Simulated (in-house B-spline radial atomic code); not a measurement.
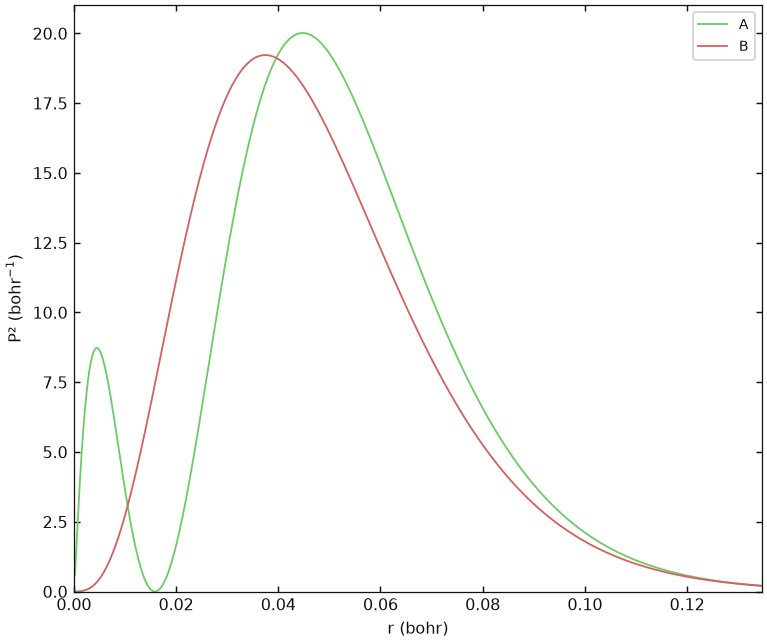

System: the americium ion Am⁹⁰⁺, configuration [He] 2s2 2p1 (high spin). Computed with an in-house B-spline radial code: scalar-relativistic (spin-free one-electron X2C) TPSS, spin-polarised, spherical fractional occupations, Fermi nucleus, basis-set limit. Radial functions and radii carry no picture-change correction.

The plot shows the radial probability densities P² of 2s up and 2p up.

Which curve belongs to which orbital?

Answer. A is 2s up; B is 2p up. 2p up: outer maximum at 0.0375 bohr, ⟨r⟩ = 0.0482 bohr, 0 nodes, eigenvalue −30.64 keV; 2s up: outer maximum at 0.0448 bohr, ⟨r⟩ = 0.0518 bohr, 1 node, eigenvalue −34.53 keV.

The calculation behind this took 0.28 s on one thread (processor not recorded).
